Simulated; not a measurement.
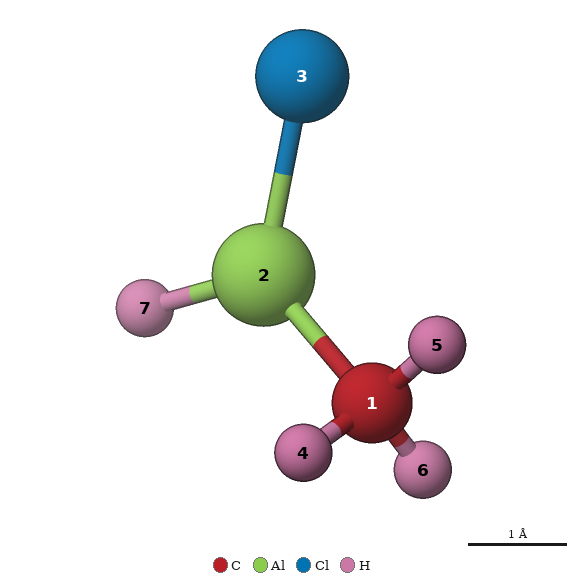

Figure made from data computed with an electronic-structure code.

The atoms are numbered. Geometry: moved along internal coordinates away from the minimum.

Which atoms are bonded, and how long are the bonds?

```
   bond  length (Å)
 C1–Al2       1.938
  C1–H4       1.095
  C1–H5       1.091
  C1–H6       0.965
Al2–Cl3       2.105
 Al2–H7       1.579
```

Run time: the PBE-D4/def2-TZVPP run behind this (7 atoms in its input) took 1.2 s on 2 threads (processor not recorded). The program was a development build.
